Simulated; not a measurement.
# Cd2S3: one candidate structure, part 2 of 3

Where does Cd2S3 go from the start given, A-type sesquioxide type (P-3m1, No. 164)?

DFT PBE, scalar-relativistic, plane waves, PAW.

## 3. Rough relaxation on the coarse mesh

Input file input.yaml:

```yaml
crystal:
  lattice:
    - [4.3168229018, 0.0, 0.0]
    - [-2.1584114509, 3.7384782966, 0.0]
    - [0.0, 0.0, 6.7162752254]
  atoms:
    - { symbol: Cd, position: [0.3333333333, 0.6666666667, 0.245] }
    - { symbol: Cd, position: [0.6666666667, 0.3333333333, 0.755] }
    - { symbol: S, position: [0.0, 0.0, 0.0] }
    - { symbol: S, position: [0.3333333333, 0.6666666667, 0.645] }
    - { symbol: S, position: [0.6666666667, 0.3333333333, 0.355] }
basis:
  ecutwfc: 420
kpoints:
  mp_grid: { grid: [6, 6, 4] }
hamiltonian:
  xc: pbe
scf:
  occupations: { method: gaussian, width: 0.1 }
  lower_state_search: "off"
output:
  forces: true
  stress: true
  eigenvalues: true
relax:
  adjacent_minimum: "off"
  f_tol: 0.04
  max_steps: 70
  cell: { stress_tol: 0.4 }
```

The run is started by

```
dft run input.yaml --threads 1 --pin off --max-ram 2560MiB --backend cpu --events-out ev --progress --plain --runs-dir out
```

The log of the run:

```text
Warning: RAYON_NUM_THREADS=1 ignored (pool sized by the plan → 1); use --threads N
Engine: dft, x86_64-unknown-linux-gnu
Pseudopotentials: kind: paw
Pseudopotential: Cd, paw, valence charge 20, recommended cutoff 420 eV (normal), Cd.paw
Pseudopotential: S, paw, valence charge 6, recommended cutoff 420 eV (normal), S.paw
Functional definition: PBE
  parameter kappa = 0.804
  parameter beta = 0.06672455060314922
  exchange = pbe_x(kappa = kappa, mu = beta*pi^2/3)
  correlation = pbe_c(beta = beta)
Crystal: 5 atoms, lattice volume = 108.390 Å³
Basis set: ecut = 420 eV, 2141 PW (Γ), exchange–correlation on 60×60×90 points (8 copies of the dense FFT grid, shifted against one another)
Bands: 35, of which v1, the nominal top of the filled ones, is band 29 counted from 1 (28 counted from 0)
Symmetry: 12 space group operations
Space group: P-3m1 (ITA 164), of the structure as read, at distance tolerance 4.8e-5 Å
k-points: 24 of 144
Non-local potential: Cd, projectors of the file, l = 0: 3, l = 1: 2, l = 2: 2, l = 3: 1
Non-local potential: S, projectors of the file, l = 0: 2, l = 1: 2, l = 2: 2
PAW form: soft (Blöchl's): semilocal exchange-correlation on the pseudo side does not see the compensation charge
PAW one-centre angular grid: Cd, 590 points (default); XC on 64 Gauss nodes
PAW one-centre angular grid: S, 110 points (default); XC on 64 Gauss nodes
Initial density: superposition of atomic densities (neutral atoms: chi_scale 0, normalization atom), corrected by the library's trained network
Initial wavefunctions: pseudopotential atomic-orbital guess
Functional: x = pbe(κ = 0.804, μ = 0.2195149727645171), c = pbe(β = 0.06672455060314922)
SCF iter   1: F=—  HF=-19214.836513 eV  |F-HF|=—  |Δ(HF+E_count)|=         —  Δρ=1.51e-3  dr2=3.38e-3  ethr=1.77e-3  ⟨swp⟩=5.8  Hψ=3230  notcnv=0  defer=2
preconditioner: auto → LDOS  [metal: Δε(μ)=0.074 eV  Ē_g=10.541 eV  σ=0.100 eV  W_gap=0.40  n_scr=22 (ndim 8)  ℏωp=23.1 eV  f_vac=0.038  D(μ)=4.82/eV (n_scr^D=36)  β→1.0]
SCF iter   2: F=—  HF=-19214.837381 eV  |F-HF|=—  |Δ(HF+E_count)|=   8.68e-4  Δρ=1.11e-3  dr2=1.35e-3  ethr=5.83e-6  ⟨swp⟩=2.0  Hψ=1539  notcnv=0  defer=2
SCF iter   3: F=—  HF=-19214.837019 eV  |F-HF|=—  |Δ(HF+E_count)|=   3.62e-4  Δρ=3.07e-4  dr2=3.70e-4  ethr=2.33e-6  ⟨swp⟩=2.0  Hψ=1252  notcnv=0  defer=2
SCF iter   4: F=—  HF=-19214.836991 eV  |F-HF|=—  |Δ(HF+E_count)|=   2.77e-5  Δρ=1.80e-4  dr2=1.06e-4  ethr=6.38e-7  ⟨swp⟩=1.0  Hψ=816  notcnv=0  defer=2
SCF iter   5: F=—  HF=-19214.836975 eV  |F-HF|=—  |Δ(HF+E_count)|=   1.67e-5  Δρ=6.92e-5  dr2=1.46e-5  ethr=1.82e-7  ⟨swp⟩=1.3  Hψ=826  notcnv=0  defer=2
SCF iter   6: F=—  HF=-19214.836947 eV  |F-HF|=—  |Δ(HF+E_count)|=   2.79e-5  Δρ=2.40e-5  dr2=6.93e-7  ethr=2.52e-8  ⟨swp⟩=2.1  Hψ=1197  notcnv=0  defer=2
SCF iter   7: F=-19214.836947 eV  HF=-19214.836947 eV  |F-HF|=1.18e-8  |Δ(HF+E_count)|=   1.66e-7  Δρ=4.61e-6  dr2=2.72e-8  ethr=1.72e-10  ⟨swp⟩=7.0  Hψ=3968  notcnv=0
SCF 1 converged in 7 iterations: F = -19214.836947 eV  dr2 = 2.72e-8
relax step   1: F+E_penalty+E_count = -19214.83694694 eV  Δ(F+E_penalty+E_count) = +0.000e0 eV  max|allowed force component| = 5.834e-1 eV/Å  Δτ_max = 0.0000 Å  P = +1.750 GPa  Ω = 108.390 Å³  (7 SCF iters, dr2 threshold 1.00e-7 eV, accepted)
Crystal: 5 atoms, lattice volume = 111.125 Å³
Basis set: ecut = 420 eV, 2213 PW (Γ), exchange–correlation on 60×60×90 points (8 copies of the dense FFT grid, shifted against one another)
Initial density: handed on by an earlier stage of this run
Initial wavefunctions: those handed on with the density
iter 1 solved again at ethr=4.08e-5 eV; its pass at ethr=3.10e-3 eV (dr2=2.36e-2 eV) is discarded
SCF iter   1: F=—  HF=-19214.940779 eV  |F-HF|=—  |Δ(HF+E_count)|=         —  Δρ=5.96e-3  dr2=2.41e-2  ethr=4.08e-5  ⟨swp⟩=1.1  Hψ=4000  notcnv=0
preconditioner: auto → LDOS  [metal: Δε(μ)=0.035 eV  Ē_g=10.410 eV  σ=0.100 eV  W_gap=0.20  n_scr=22 (ndim 8)  ℏωp=22.8 eV  f_vac=0.050  D(μ)=5.60/eV (n_scr^D=42)  β→1.0]
SCF iter   2: F=—  HF=-19214.941654 eV  |F-HF|=—  |Δ(HF+E_count)|=   8.75e-4  Δρ=3.17e-3  dr2=1.76e-2  ethr=4.08e-5  ⟨swp⟩=2.0  Hψ=1630  notcnv=0
SCF iter   3: F=—  HF=-19214.936955 eV  |F-HF|=—  |Δ(HF+E_count)|=   4.70e-3  Δρ=7.91e-4  dr2=1.32e-3  ethr=3.04e-5  ⟨swp⟩=2.0  Hψ=1248  notcnv=0
SCF iter   4: F=—  HF=-19214.936889 eV  |F-HF|=—  |Δ(HF+E_count)|=   6.58e-5  Δρ=3.29e-4  dr2=4.79e-4  ethr=2.27e-6  ⟨swp⟩=2.8  Hψ=1290  notcnv=0
SCF iter   5: F=—  HF=-19214.936801 eV  |F-HF|=—  |Δ(HF+E_count)|=   8.81e-5  Δρ=2.03e-4  dr2=1.13e-4  ethr=8.26e-7  ⟨swp⟩=2.0  Hψ=949  notcnv=0
SCF iter   6: F=—  HF=-19214.936780 eV  |F-HF|=—  |Δ(HF+E_count)|=   2.08e-5  Δρ=6.69e-5  dr2=1.01e-5  ethr=1.95e-7  ⟨swp⟩=2.0  Hψ=990  notcnv=0
SCF iter   7: F=-19214.936781 eV  HF=-19214.936781 eV  |F-HF|=1.20e-7  |Δ(HF+E_count)|=   5.99e-7  Δρ=2.12e-5  dr2=4.43e-7  ethr=8.62e-10  ⟨swp⟩=4.3  Hψ=3553  notcnv=0
SCF 2 converged in 7 iterations: F = -19214.936781 eV  dr2 = 4.43e-7
relax step   2: F+E_penalty+E_count = -19214.93678060 eV  Δ(F+E_penalty+E_count) = -9.983e-2 eV  max|allowed force component| = 2.236e-2 eV/Å  Δτ_max = 0.1219 Å  P = -0.360 GPa  Ω = 111.125 Å³  energy of the carried Pulay correction = -5.661e-4 eV  (7 SCF iters, dr2 threshold 5.00e-7 eV, accepted)
Crystal: 5 atoms, lattice volume = 111.268 Å³
Basis set: ecut = 420 eV, 2201 PW (Γ), exchange–correlation on 60×60×90 points (8 copies of the dense FFT grid, shifted against one another)
iter 1 solved again at ethr=2.09e-6 eV; its pass at ethr=3.10e-3 eV (dr2=1.21e-3 eV) is discarded
SCF iter   1: F=—  HF=-19214.950374 eV  |F-HF|=—  |Δ(HF+E_count)|=         —  Δρ=8.71e-4  dr2=1.22e-3  ethr=2.09e-6  ⟨swp⟩=2.1  Hψ=4166  notcnv=0
preconditioner: auto → LDOS  [metal: Δε(μ)=0.033 eV  Ē_g=10.393 eV  σ=0.100 eV  W_gap=0.18  n_scr=22 (ndim 8)  ℏωp=22.8 eV  f_vac=0.046  D(μ)=5.99/eV (n_scr^D=54)  β→1.0]
SCF iter   2: F=—  HF=-19214.950232 eV  |F-HF|=—  |Δ(HF+E_count)|=   1.41e-4  Δρ=4.40e-4  dr2=2.66e-4  ethr=2.09e-6  ⟨swp⟩=2.0  Hψ=1348  notcnv=0
SCF iter   3: F=—  HF=-19214.950129 eV  |F-HF|=—  |Δ(HF+E_count)|=   1.03e-4  Δρ=1.82e-4  dr2=1.45e-4  ethr=4.59e-7  ⟨swp⟩=2.0  Hψ=1262  notcnv=0
SCF iter   4: F=—  HF=-19214.950116 eV  |F-HF|=—  |Δ(HF+E_count)|=   1.26e-5  Δρ=1.35e-4  dr2=5.35e-5  ethr=2.51e-7  ⟨swp⟩=1.4  Hψ=962  notcnv=0
SCF iter   5: F=—  HF=-19214.950109 eV  |F-HF|=—  |Δ(HF+E_count)|=   7.31e-6  Δρ=5.37e-5  dr2=1.15e-5  ethr=9.23e-8  ⟨swp⟩=1.0  Hψ=840  notcnv=0
SCF iter   6: F=-19214.950107 eV  HF=-19214.950107 eV  |F-HF|=2.35e-7  |Δ(HF+E_count)|=   1.49e-6  Δρ=1.22e-5  dr2=3.47e-7  ethr=8.62e-10  ⟨swp⟩=3.5  Hψ=3107  notcnv=0
SCF 3 converged in 6 iterations: F = -19214.950107 eV  dr2 = 3.47e-7
relax step   3: F+E_penalty+E_count = -19214.95010718 eV  Δ(F+E_penalty+E_count) = -1.333e-2 eV  max|allowed force component| = 6.714e-2 eV/Å  Δτ_max = 0.0145 Å  P = -0.319 GPa  Ω = 111.268 Å³  energy of the carried Pulay correction = -5.953e-4 eV  (6 SCF iters, dr2 threshold 5.00e-7 eV, accepted)
[... from here on, the SCF cycles and remarks between the steps are left out ...]
relax step   4: F+E_penalty+E_count = -19215.02293730 eV  Δ(F+E_penalty+E_count) = -7.283e-2 eV  max|allowed force component| = 2.585e-1 eV/Å  Δτ_max = 0.0518 Å  P = -0.061 GPa  Ω = 111.132 Å³  energy of the carried Pulay correction = -5.674e-4 eV  (8 SCF iters, dr2 threshold 5.00e-7 eV, accepted)
relax step   5: F+E_penalty+E_count = -19215.14727584 eV  Δ(F+E_penalty+E_count) = -1.243e-1 eV  max|allowed force component| = 4.053e-1 eV/Å  Δτ_max = 0.0468 Å  P = -0.251 GPa  Ω = 111.036 Å³  energy of the carried Pulay correction = -5.478e-4 eV  (8 SCF iters, dr2 threshold 5.00e-7 eV, accepted)
relax step   6: F+E_penalty+E_count = -19215.28365435 eV  Δ(F+E_penalty+E_count) = -1.364e-1 eV  max|allowed force component| = 3.877e-1 eV/Å  Δτ_max = 0.0486 Å  P = -0.636 GPa  Ω = 110.660 Å³  energy of the carried Pulay correction = -4.708e-4 eV  (7 SCF iters, dr2 threshold 5.00e-7 eV, accepted)
relax step   7: F+E_penalty+E_count = -19215.38729612 eV  Δ(F+E_penalty+E_count) = -1.036e-1 eV  max|allowed force component| = 1.016e-1 eV/Å  Δτ_max = 0.0780 Å  P = -0.894 GPa  Ω = 108.949 Å³  energy of the carried Pulay correction = -1.169e-4 eV  (7 SCF iters, dr2 threshold 5.00e-7 eV, accepted)
relax step   8: F+E_penalty+E_count = -19215.39933795 eV  Δ(F+E_penalty+E_count) = -1.204e-2 eV  max|allowed force component| = 3.187e-2 eV/Å  Δτ_max = 0.0381 Å  P = -0.628 GPa  Ω = 106.825 Å³  energy of the carried Pulay correction = +3.302e-4 eV  (6 SCF iters, dr2 threshold 5.00e-7 eV, accepted)
relax step   9: F+E_penalty+E_count = -19215.40305364 eV  Δ(F+E_penalty+E_count) = -3.716e-3 eV  max|allowed force component| = 1.204e-2 eV/Å  Δτ_max = 0.0134 Å  P = +0.594 GPa  Ω = 104.986 Å³  energy of the carried Pulay correction = +7.246e-4 eV  (6 SCF iters, dr2 threshold 5.00e-7 eV, accepted)
relax step  10: F+E_penalty+E_count = -19215.40505135 eV  Δ(F+E_penalty+E_count) = -1.998e-3 eV  max|allowed force component| = 5.268e-3 eV/Å  Δτ_max = 0.0038 Å  P = -0.008 GPa  Ω = 105.914 Å³  energy of the carried Pulay correction = +5.248e-4 eV  (5 SCF iters, dr2 threshold 5.00e-7 eV, accepted)
relax step  11: F+E_penalty+E_count = -19215.43541182 eV  Δ(F+E_penalty+E_count) = -3.036e-2 eV  max|allowed force component| = 7.056e-3 eV/Å  Δτ_max = 0.0000 Å  P = +0.511 GPa  Ω = 105.914 Å³  stress off target by 1.51e0 GPa  SCF on the basis re-selected at this cell (its energy is not comparable with the rows above)  (7 SCF iters)
relax step  12: F+E_penalty+E_count = -19215.44550854 eV  Δ(F+E_penalty+E_count) = -1.010e-2 eV  max|allowed force component| = 6.462e-3 eV/Å  Δτ_max = 0.0036 Å  P = +0.226 GPa  Ω = 106.252 Å³  energy of the carried Pulay correction = -6.695e-5 eV  (5 SCF iters, dr2 threshold 5.00e-7 eV, accepted)
relax step  13: F+E_penalty+E_count = -19215.44715060 eV  Δ(F+E_penalty+E_count) = -1.642e-3 eV  max|allowed force component| = 1.504e-2 eV/Å  Δτ_max = 0.0050 Å  P = -0.129 GPa  Ω = 106.647 Å³  energy of the carried Pulay correction = -1.473e-4 eV  (5 SCF iters, dr2 threshold 5.00e-7 eV, accepted)
iter 1 solved again at ethr=9.12e-8 eV; its pass at ethr=3.10e-3 eV (dr2=5.29e-5 eV) is discarded
SCF iter   1: F=—  HF=-19215.447200 eV  |F-HF|=—  |Δ(HF+E_count)|=         —  Δρ=4.38e-5  dr2=5.12e-7  ethr=9.12e-8  ⟨swp⟩=3.0  Hψ=5311  notcnv=0
preconditioner: auto → LDOS  [metal: Δε(μ)=0.011 eV  Ē_g=10.701 eV  σ=0.100 eV  W_gap=0.06  n_scr=36 (ndim 8)  ℏωp=23.3 eV  f_vac=0.021  D(μ)=4.82/eV (n_scr^D=36)  β→1.0]
SCF iter   2: F=—  HF=-19215.447262 eV  |F-HF|=—  |Δ(HF+E_count)|=   6.17e-5  Δρ=1.55e-5  dr2=1.63e-7  ethr=8.83e-10  ⟨swp⟩=2.0  Hψ=1533  notcnv=0
SCF iter   3: F=—  HF=-19215.447261 eV  |F-HF|=—  |Δ(HF+E_count)|=   5.90e-8  Δρ=3.53e-6  dr2=1.37e-8  ethr=2.81e-10  ⟨swp⟩=2.0  Hψ=1522  notcnv=0
SCF iter   4: F=-19215.447261 eV  HF=-19215.447261 eV  |F-HF|=1.53e-10  |Δ(HF+E_count)|=  9.75e-10  Δρ=6.08e-7  dr2=6.14e-10  ethr=5.52e-12  ⟨swp⟩=5.2  Hψ=3259  notcnv=0
SCF 14 converged in 4 iterations: F = -19215.447261 eV  dr2 = 6.14e-10
relax step  14: F+E_penalty+E_count = -19215.44726147 eV  Δ(F+E_penalty+E_count) = -1.109e-4 eV  max|allowed force component| = 1.508e-2 eV/Å  Δτ_max = 0.0000 Å  P = -0.129 GPa  Ω = 106.647 Å³  stress off target by 1.51e-1 GPa  SCF on the basis re-selected at this cell (its energy is not comparable with the rows above)  (4 SCF iters)
basis re-selected at this cell: Δ(F+E_penalty+E_count) = -1.109e-4 eV, ΔP = -0.001 GPa vs the last step (what re-selecting the basis moved, of the pressure what is left beyond the Pulay correction that the steps carried, after the strain that the cell walked since its last selection, with what the two solves' SCF thresholds leave and, on support functions, any second-order correction that the steps lacked; it is no measure of the basis error at this ecutwfc). This SCF's stress stands 1.51e-1 GPa from its target on what of the cell is left free (relax.cell.stress_tol is 4.00e-1 GPa) and its largest allowed force component is 1.51e-2 eV/Å (relax.f_tol is 4.00e-2 eV/Å): within both
SCF converged after 4 iterations
Free energy (F): -19215.447261 eV
Harris-Foulkes:  -19215.447261 eV  (|F-HF|=1.53e-10)
Internal energy: -19215.423173 eV  (E = F + TS)
E sigma→0 (E₀):  -19215.435217 eV
Entropy (-TS):   -0.024089 eV (-4.818 meV/atom)
Fermi energy:    8.101911 eV
--- Per-component energies (eV) ---
  E_band       = -947.332472
  E_kinetic    = 1323.688208
  E_local      = -8162.691936  (includes V_loc(G=0)·N_el)
  E_nonlocal   = 154.093480
  E_hartree    = 3767.155397
  E_xc         = -641.793121
  E_vxc        = -701.640667  (∫ρ·V_xc dr)
  E_paw        = -9967.340566  (= ΣΔE_a)
  E_vpaw       = -1095.091773  (= ΣTr[D̂ρ^β])
  E_aug_tail   = 0.000032  (compensation charges beyond the density's cutoff)
  E_ewald      = -5688.534668
  E_smearing   = -0.024089  (= −TS)
  E_closure    = -0.000000  (closes the sum)
  Σ components = -19215.447261   (vs F -19215.447261, Δ=0.00e0)
--- Forces (eV/Å), atoms counted from 1 ---
  atom   1  Cd     0.00000000    -0.00000000     0.01094414
  atom   2  Cd     0.00000000     0.00000000    -0.01094414
  atom   3  S      0.00000000     0.00000000     0.00000000
  atom   4  S     -0.00000000    -0.00000000     0.01508374
  atom   5  S     -0.00000000     0.00000000    -0.01508374
  max |Σ_I F_I| component: 3.70e-17 eV/Å
--- Stress (GPa, compression-positive) ---
       -0.118953      -0.000000       0.000000
       -0.000000      -0.118953      -0.000000
       -0.000000       0.000000      -0.150550
  P = ⅓ Tr σ = -0.1295 GPa (-1.295 kbar)
--- Band table (eV; the first three rows and the last of 24) ---
  k-point 0: bands = ["-93.5418", "-93.5418", "-54.6091", "-54.6091", "-54.6090", "-54.6090", "-54.6032", "-54.6027", "-4.9122", "-3.9819", "-3.5556", "0.1599", "0.1599", "0.2638", "0.2638", "0.3458", "0.4198", "0.5225", "0.5225", "0.5964", "0.5964", "4.1101", "4.9983", "7.3982", "7.3982", "7.5017", "7.5017", "8.1722", "8.3342", "8.3342", "10.4800", "12.7186", "13.1557", "14.9880", "14.9880"]
  k-point 1: bands = ["-93.5418", "-93.5418", "-54.6091", "-54.6091", "-54.6090", "-54.6090", "-54.6032", "-54.6027", "-4.8300", "-4.2488", "-3.3441", "0.1547", "0.1547", "0.2693", "0.2693", "0.2931", "0.4456", "0.5231", "0.5231", "0.5958", "0.5958", "3.8231", "5.5734", "7.2557", "7.2557", "7.6087", "7.6991", "7.6991", "8.2810", "8.2810", "10.9585", "12.5605", "13.0967", "14.7436", "14.7436"]
  k-point 2: bands = ["-93.5418", "-93.5418", "-54.6091", "-54.6091", "-54.6090", "-54.6090", "-54.6032", "-54.6027", "-4.5986", "-4.5903", "-3.2063", "0.1499", "0.1499", "0.2513", "0.2743", "0.2743", "0.4593", "0.5238", "0.5238", "0.5952", "0.5952", "3.6461", "6.5664", "6.5905", "7.1879", "7.1879", "7.8455", "7.8455", "8.2039", "8.2039", "11.4176", "12.6418", "12.7142", "14.5827", "14.5827"]
  k-point 23: bands = ["-93.5418", "-93.5418", "-54.6101", "-54.6100", "-54.6100", "-54.6099", "-54.6028", "-54.6028", "-3.7948", "-3.5952", "-3.5952", "0.2070", "0.4126", "0.4126", "0.4705", "0.5127", "0.6399", "0.6399", "0.7958", "0.7958", "0.8024", "3.7803", "3.7803", "4.6116", "5.7143", "5.7143", "6.7223", "6.9334", "6.9334", "7.1308", "12.3599", "12.3599", "14.9521", "15.4118", "15.4118"]
--- Relaxed structure (12 steps of the walk, 12 accepted, 2 SCFs on fresh bases) ---
  F+E_penalty+E_count = -19215.44726147 eV   max|allowed force component| = 1.508e-2 eV/Å   (the final SCF, on the basis selected at the relaxed cell)
  cell:  # Å, volume = 106.6472 Å³
    - [3.8462960878796184, -1.3920658745645281e-32, -2.6736964605414732e-33]
    - [-1.9231480439398092, 3.3309901225804532, 1.8038676781273036e-17]
    - [-1.1756062179475285e-32, 3.240696036012577e-17, 8.324026364724409]
  atoms:
    - { symbol: Cd, position: [0.3333333333333333, 0.6666666666666666, 0.1999792960938284] }
    - { symbol: Cd, position: [0.6666666666666666, 0.3333333333333333, 0.8000207039061714] }
    - { symbol: S, position: [-1.1108553532423106e-33, -2.4212714426764626e-34, 4.132584607411748e-19] }
    - { symbol: S, position: [0.3333333333333333, 0.6666666666666666, 0.6340205434902214] }
    - { symbol: S, position: [0.6666666666666666, 0.3333333333333333, 0.3659794565097781] }
```

Wall time 38 s (1 thread of Intel Xeon 6975P-C (Granite Rapids), shared host); peak memory 0.43 GiB.

Relaxation path:

| step | E - E(step 1) (eV/cell) | largest force component (eV/Å) | pressure (GPa) | volume (Å³) |
| --- | --- | --- | --- | --- |
| 1 | 0.0000 | 0.5834 | 1.75 | 108.39 |
| 2 | -0.0998 | 0.0224 | -0.36 | 111.13 |
| 3 | -0.1132 | 0.0671 | -0.32 | 111.27 |
| 4 | -0.1860 | 0.2585 | -0.06 | 111.13 |
| 5 | -0.3103 | 0.4053 | -0.25 | 111.04 |
| 6 | -0.4467 | 0.3877 | -0.64 | 110.66 |
| 7 | -0.5503 | 0.1016 | -0.89 | 108.95 |
| 8 | -0.5624 | 0.0319 | -0.63 | 106.83 |
| 9 | -0.5661 | 0.0120 | 0.59 | 104.99 |
| 10 | -0.5681 | 0.0053 | -0.01 | 105.91 |
| 11 | -0.5985 | 0.0071 | 0.51 | 105.91 |
| 12 | -0.6086 | 0.0065 | 0.23 | 106.25 |
| 13 | -0.6102 | 0.0150 | -0.13 | 106.65 |
| 14 | -0.6103 | 0.0151 | -0.13 | 106.65 |

Step 1 is the start. Steps 11, 14 each repeat the geometry before them on a plane-wave basis chosen anew, so the energy can jump there without any move.

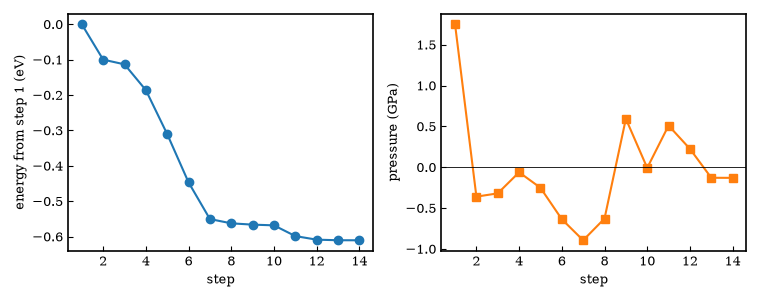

Energy and pressure along the relaxation.

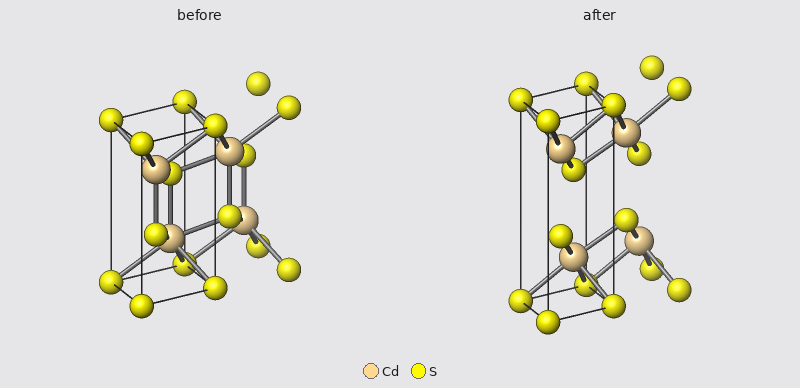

Before and after, at one scale.

|  | before | after | change |
| --- | --- | --- | --- |
| a (Å) | 4.317 | 3.846 | -10.9 % |
| b (Å) | 4.317 | 3.846 | -10.9 % |
| c (Å) | 6.716 | 8.324 | +23.9 % |
| volume (Å³/atom) | 21.68 | 21.33 | -1.6 % |
| shortest distance (Å) | 2.600 | 2.615 | +0.6 % |
| space group (0.01 Å) | P-3m1 | P-3m1 | same |

The run keeps the 12 symmetry operations of the start, so it could not have lowered the symmetry.

(Continued in part 3 of 3.)
